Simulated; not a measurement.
# LaZn: band-structure calculation (part 1 of 2)

System: LaZn (slab, 12 atoms in the cell).
Method: DFT PBEsol, scalar-relativistic, plane waves, PAW, no spin polarisation.

It belongs to a series of runs on one base structure; here: bands of the relaxed slab. Figures and captions count atoms from 1; the log counts them from 0 in places.

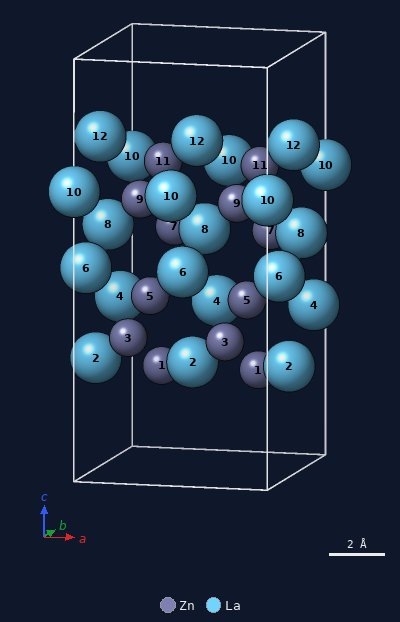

**Figure 1.** The structure (spheres-only view of the 2 × 1 repeat of the cell, with the vacuum cut short, seen slightly off an axis; atoms are numbered from 1 in the order of the input).

Input
```yaml
crystal:
  lattice:
    - [3.6891763127, 0.0, 0.0]
    - [0.0, 8.2492490163, 0.0]
    - [0.0, 0.0, 24.0741739179]
  atoms:
    - { symbol: Zn, position: [0.5, 0.6790210123, 0.318467591] }
    - { symbol: La, position: [0.0, 0.3768032634, 0.3438072911] }
    - { symbol: Zn, position: [0.5, 0.1037628965, 0.3933137187] }
    - { symbol: La, position: [0.0, 0.7994502539, 0.4159298891] }
    - { symbol: Zn, position: [0.5, 0.4823211766, 0.4375867264] }
    - { symbol: La, position: [0.0, 0.2050093044, 0.4928388428] }
    - { symbol: Zn, position: [0.5, 0.8971195632, 0.5225392377] }
    - { symbol: La, position: [0.0, 0.5865805036, 0.5392191442] }
    - { symbol: Zn, position: [0.5, 0.308793318, 0.5969382072] }
    - { symbol: La, position: [0.0, 0.0049805649, 0.6219147223] }
    - { symbol: Zn, position: [0.5, 0.7043168032, 0.6341339306] }
    - { symbol: La, position: [0.0, 0.4518413398, 0.683310699] }
basis:
  ecutwfc: 420
kpoints:
  mp_grid: { grid: [9, 5, 1] }
  band_path:
    path: [[0.5, 0, 0], [0, 0, 0], [0, 0.5, 0], [0.5, 0.5, 0], [0, 0, 0]]
    npoints: 12
hamiltonian:
  xc: pbesol
scf:
  occupations: { method: gaussian, width: 0.1 }
  n_extra_bands: 60
output:
  forces: true
  eigenvalues: true
  hubbard: { sites: [{ species: La, l: f }] }
  populations: true
  fatbands: true
  write_density: true
  write_potential: true
  elf: true
  volumetric_format: npy
efield:
  axis: 3
  dipole_correction: true
  ramp_width: 0.04
```

Launch command:
```bash
dft run input.yaml --threads 4 --pin off --max-ram 10240MiB --backend cpu --events-out ev --progress --plain --runs-dir out
```

The program's output
```
La: projections on atomic orbitals take those of the free atom [Kr 4d10] 4f0 5s2 5p6 5d1 6s2, of charge +0.00 (hamiltonian.pseudopotentials.projection_atoms); the dataset's partial waves leave at most 1.9e-5 of an orbital's norm unspanned inside its sphere
scf.n_extra_bands = 60 over 69 filled bands (N_el = 138.0): the run solves 129 bands
Engine: dft, aarch64-unknown-linux-gnu
Pseudopotentials: kind: paw
Pseudopotential: Zn, paw, valence charge 12, recommended cutoff 420 eV (normal), Zn.paw
Pseudopotential: La, paw, valence charge 11, recommended cutoff 420 eV (normal), La.paw
Functional definition: PBEsol
  exchange = pbesol_x
  correlation = pbesol_c
Crystal: 12 atoms, lattice volume = 732.648 Å³
Basis set: ecut = 420 eV, 14299 PW (Γ), exchange–correlation on 50×120×324 points (8 copies of the dense FFT grid, shifted against one another)
Bands: 129, of which v1, the nominal top of the filled ones, is band 69 counted from 1 (68 counted from 0)
Symmetry: 2 space group operations
Space group: Pm (ITA 6), of the structure as read, at distance tolerance 9.0e-5 Å
k-points: 15 of 45 (time reversal used)
Non-local potential: Zn, projectors of the file, l = 0: 2, l = 1: 2, l = 2: 3, l = 3: 1
Non-local potential: La, projectors of the file, l = 0: 3, l = 1: 2, l = 2: 2, l = 3: 3
PAW form: soft (Blöchl's): semilocal exchange-correlation on the pseudo side does not see the compensation charge
PAW frozen core: Zn, regenerated for the run's functional, and the local potential with it (the file was generated under x = pbe(κ = 0.804, μ = 0.2195149727645171), c = pbe(β = 0.06672455060314922))
PAW frozen core: La, regenerated for the run's functional, and the local potential with it (the file was generated under x = pbe(κ = 0.804, μ = 0.2195149727645171), c = pbe(β = 0.06672455060314922))
PAW one-centre angular grid: Zn, 590 points (default); XC on 64 Gauss nodes
PAW one-centre angular grid: La, 590 points (default); XC on 64 Gauss nodes
Initial density: superposition of atomic densities (neutral atoms: chi_scale 0, normalization atom), corrected by the library's trained network
Initial wavefunctions: pseudopotential atomic-orbital guess
Functional: x = pbesol(κ = 0.804, μ = 0.12345679012345678), c = pbesol(β = 0.046)
SCF iter   1: F=—  HF=-56652.360983 eV  |F-HF|=—  |Δ(HF+E_count)|=         —  Δρ=2.84e-3  dr2=4.49e-1  ethr=1.77e-3  p=0.087 e·Å  D=2.14e-2 V/Å  ΔV_dip=-0.52 eV  dr2_dipole=2.81e-2  V_vac-E_F(+/−)=2.92/3.44 eV  ⟨swp⟩=7.7  Hψ=9710  notcnv=0
efield: sawtooth ramp at fractional position 0.9809 (placed from the atoms, in the widest stretch of the axis that holds none; the zero of the levels goes with the place), width 0.0400; the density the first Hamiltonian is built on has a dipole p = 0.087 e·Å; the dipole correction subtracts the counter field D = 2.14e-2 V/Å, which shifts the + side's vacuum level by -0.52 eV against the − side's; the planar-averaged density in the ramp window peaks in size at 1.1e-5 e/Å³
preconditioner: auto → LDOS  [metal: Δε(μ)=0.017 eV  Ē_g=10.276 eV  σ=0.100 eV  W_gap=0.10  n_scr=112 (ndim 8)  ℏωp=15.4 eV  f_vac=0.515  D(μ)=11.04/eV (n_scr^D=44)  β→1.0]
SCF iter   2: F=—  HF=-56652.330469 eV  |F-HF|=—  |Δ(HF+E_count)|=   3.05e-2  Δρ=2.49e-3  dr2=6.50e-2  ethr=3.26e-4  p=0.124 e·Å  D=3.06e-2 V/Å  ΔV_dip=-0.74 eV  dr2_dipole=5.53e-3  V_vac-E_F(+/−)=2.66/3.40 eV  ⟨swp⟩=2.0  Hψ=3030  notcnv=0  defer=764
SCF iter   3: F=—  HF=-56652.325748 eV  |F-HF|=—  |Δ(HF+E_count)|=   4.72e-3  Δρ=2.17e-3  dr2=2.72e-2  ethr=4.71e-5  p=0.118 e·Å  D=2.92e-2 V/Å  ΔV_dip=-0.70 eV  dr2_dipole=1.23e-3  V_vac-E_F(+/−)=2.70/3.41 eV  ⟨swp⟩=2.0  Hψ=2232  notcnv=0  defer=764
SCF iter   4: F=—  HF=-56652.316633 eV  |F-HF|=—  |Δ(HF+E_count)|=   9.11e-3  Δρ=3.23e-4  dr2=3.85e-3  ethr=1.97e-5  p=0.123 e·Å  D=3.04e-2 V/Å  ΔV_dip=-0.73 eV  dr2_dipole=5.26e-4  V_vac-E_F(+/−)=2.68/3.41 eV  ⟨swp⟩=2.0  Hψ=2685  notcnv=0  defer=93
SCF iter   5: F=—  HF=-56652.316378 eV  |F-HF|=—  |Δ(HF+E_count)|=   2.55e-4  Δρ=1.15e-4  dr2=1.61e-4  ethr=2.79e-6  p=0.128 e·Å  D=3.15e-2 V/Å  ΔV_dip=-0.76 eV  dr2_dipole=1.62e-6  V_vac-E_F(+/−)=2.65/3.41 eV  ⟨swp⟩=2.0  Hψ=2168  notcnv=0  defer=93
SCF iter   6: F=—  HF=-56652.316415 eV  |F-HF|=—  |Δ(HF+E_count)|=   3.74e-5  Δρ=9.31e-5  dr2=6.65e-5  ethr=1.17e-7  p=0.129 e·Å  D=3.18e-2 V/Å  ΔV_dip=-0.77 eV  dr2_dipole=7.59e-7  V_vac-E_F(+/−)=2.64/3.41 eV  ⟨swp⟩=2.0  Hψ=2126  notcnv=0  defer=93
SCF iter   7: F=—  HF=-56652.316303 eV  |F-HF|=—  |Δ(HF+E_count)|=   1.12e-4  Δρ=3.67e-5  dr2=1.65e-5  ethr=4.82e-8  p=0.129 e·Å  D=3.20e-2 V/Å  ΔV_dip=-0.77 eV  dr2_dipole=3.33e-6  V_vac-E_F(+/−)=2.64/3.41 eV  ⟨swp⟩=2.0  Hψ=1859  notcnv=0  defer=93
SCF iter   8: F=—  HF=-56652.316304 eV  |F-HF|=—  |Δ(HF+E_count)|=   6.51e-7  Δρ=1.08e-5  dr2=2.82e-6  ethr=1.19e-8  p=0.130 e·Å  D=3.20e-2 V/Å  ΔV_dip=-0.77 eV  dr2_dipole=9.51e-7  V_vac-E_F(+/−)=2.64/3.41 eV  ⟨swp⟩=2.0  Hψ=1936  notcnv=0  defer=93
SCF iter   9: F=—  HF=-56652.316305 eV  |F-HF|=—  |Δ(HF+E_count)|=   1.75e-6  Δρ=8.38e-6  dr2=8.39e-7  ethr=2.05e-9  p=0.130 e·Å  D=3.21e-2 V/Å  ΔV_dip=-0.77 eV  dr2_dipole=1.78e-7  V_vac-E_F(+/−)=2.63/3.41 eV  ⟨swp⟩=2.0  Hψ=2048  notcnv=0  defer=93
SCF iter  10: F=—  HF=-56652.316306 eV  |F-HF|=—  |Δ(HF+E_count)|=   1.18e-7  Δρ=6.23e-6  dr2=2.45e-7  ethr=6.08e-10  p=0.130 e·Å  D=3.21e-2 V/Å  ΔV_dip=-0.77 eV  dr2_dipole=3.30e-9  V_vac-E_F(+/−)=2.63/3.41 eV  ⟨swp⟩=2.1  Hψ=1867  notcnv=0  defer=93
SCF iter  11: F=-56652.316306 eV  HF=-56652.316306 eV  |F-HF|=1.24e-8  |Δ(HF+E_count)|=   5.23e-8  Δρ=1.48e-6  dr2=2.57e-8  ethr=7.25e-11  p=0.130 e·Å  D=3.21e-2 V/Å  ΔV_dip=-0.77 eV  dr2_dipole=2.10e-10  V_vac-E_F(+/−)=2.63/3.41 eV  ⟨swp⟩=17.5  Hψ=15493  notcnv=0
SCF 1 converged in 11 iterations: F = -56652.316306 eV  dr2 = 2.57e-8
  greatest PAW one-centre occupation: 0.985 electrons in one spin orbital (limit 2), on the Zn atom at site 0 (counted from 0), in its partial waves of l = 2
```

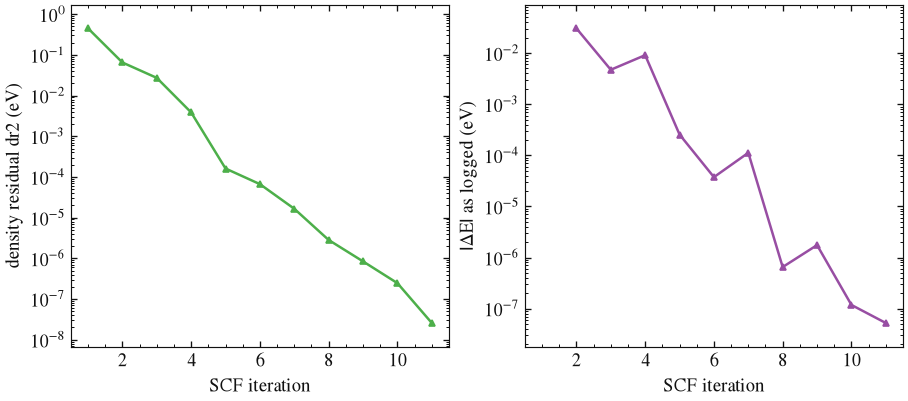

**Figure 2.** Convergence of the self-consistent field: density residual dr2 and size of the energy change against the SCF iteration. The residual falls at every step.

```
NSCF: frozen V_eff on 49 k-points
efield: sawtooth ramp at fractional position 0.9809 (kept from the solve that this one continues, or follows in the run), width 0.0400; the density the first Hamiltonian is built on has a dipole p = 0.130 e·Å; the dipole correction subtracts the counter field D = 3.21e-2 V/Å, which shifts the + side's vacuum level by -0.77 eV against the − side's; the planar-averaged density in the ramp window peaks in size at 1.9e-6 e/Å³
WARN: The output density's exchange-correlation potential varies sharply where the density is thin. Do not read a vacuum level from v_tot or v_xc, or from such a field of the output density. On a cell that repeats whose density bears no net charge and no dipole along the vacuum's axis use v_es (v_loc + v_h of the components); under efield.dipole_correction with no amplitude use v_es + v_field, which holds any external_charges[].barrier, or the levels of the report's work_function block, which leave it out; under a non-zero efield.amplitude the vacuum is tilted and has no level; on a cell that repeats and bears such a dipole with no correction it is tilted too, and efield.dipole_correction with no amplitude gives each side of its ramp a level where efield: is served; in a cell that repeats whose density bears a net charge (total_charge, or a fill off its count) it is curved and has none; of a slab under crystal.periodic whose density bears no net charge use v_es, which has a level on each side, short of where the two are joined; of another it falls or rises all the way out and has none; of a slab beside external_charges read slab_vacuum_level instead, which it has where they leave it neutral. The grid or the basis barely resolves most such structure, and the values can differ between equally converged runs; as a rule a tighter scf.convergence.dr2_threshold does not remove it. Where the density itself ripples (under the LDA too) a higher basis.ecutwfc lessens it. The files hold the spikes' plane waves up to the density's cutoff. Files: v_tot_of_output_density and the like, and their columns of v_z.tsv (output.write_potential); v_xc_of_output_density and the like, and their columns of v_comp_z.tsv (output.write_potential_components). Measured: with its Gaussian average of σ = 0.25 Å subtracted twice, the exchange-correlation potential is over 0.1 eV at 887 of the grid points where the equally averaged density (valence and model cores) is under 1e-3 e/Å³, and 1.10 eV at the most among them, at an averaged density of 1.8e-7 e/Å³. The input density's (outcome.potential() and, of a run that writes arrays, v_tot and v_xc) is over 0.1 eV, so measured, at 12 points of its own thin density, 0.165 eV at the most. See output.write_potential in the manual, Limitations
SCF converged after 11 iterations
Free energy (F): -56652.316306 eV
Harris-Foulkes:  -56652.316306 eV  (|F-HF|=1.24e-8)
Internal energy: -56652.255715 eV  (E = F + TS)
E sigma→0 (E₀):  -56652.286010 eV
Entropy (-TS):   -0.060591 eV (-5.049 meV/atom)
Fermi energy:    2.913318 eV
Dipole field:    D = 0.032142 V/Å  (p = 0.130141 e·Å, saw-weighted, corrected)
Work function:   Φ+ = 2.6324 eV   Φ− = 3.4063 eV
Levels:          The Fermi level and band energies are counted from a zero that moves with the ramp; work functions are not
--- Per-component energies (eV) ---
  E_band       = -1063.564564
  E_kinetic    = 1941.843189
  E_local      = -94492.251486  (includes V_loc(G=0)·N_el)
  E_nonlocal   = 4243.694012
  E_hartree    = 45580.049378
  E_xc         = -1644.640156
  E_vxc        = -1198.030026  (∫ρ·V_xc dr)
  E_paw        = -42689.087619  (= ΣΔE_a)
  E_vpaw       = -2719.080268  (= ΣTr[D̂ρ^β])
  E_aug_tail   = -0.002148  (compensation charges beyond the density's cutoff)
  E_efield     = 0.002092  (sawtooth field / dipole correction)
  E_vefield    = 0.174205  (∫n·V_field dr)
  E_ewald      = 30402.335837
  E_core_change = 5.801186  (= ΣΔE_core)
  E_smearing   = -0.060591  (= −TS)
  E_closure    = -0.000000  (closes the sum)
  Σ components = -56652.316306   (vs F -56652.316306, Δ=0.00e0)
--- Forces (eV/Å), atoms counted from 1 ---
  atom   1  Zn     0.00000000    -0.00066685     0.00510256
  atom   2  La     0.00000000    -0.00267026     0.00283860
  atom   3  Zn     0.00000000     0.00297764    -0.00133345
  atom   4  La     0.00000000    -0.00069878    -0.00427235
  atom   5  Zn    -0.00000000     0.00045995     0.00088102
  atom   6  La    -0.00000000     0.00023467    -0.00039036
  atom   7  Zn    -0.00000000    -0.00060358    -0.00395529
  atom   8  La     0.00000000    -0.00025932     0.00099341
  atom   9  Zn     0.00000000     0.00101904    -0.00108453
  atom  10  La    -0.00000000    -0.00166615    -0.00093232
  atom  11  Zn    -0.00000000     0.00215698     0.00038655
  atom  12  La     0.00000000    -0.00028706     0.00175950
  max |Σ_I F_I| component: 6.66e-6 eV/Å
--- Band table (eV; the first three rows and the last of 15) ---
```

Run time: the PBEsol single point behind this (12 atoms in its input) took 6.6 min of wall time on 4 threads of Arm Neoverse V1, with a peak memory of 4.2 GiB. The host was shared with other jobs. The program was a development build.
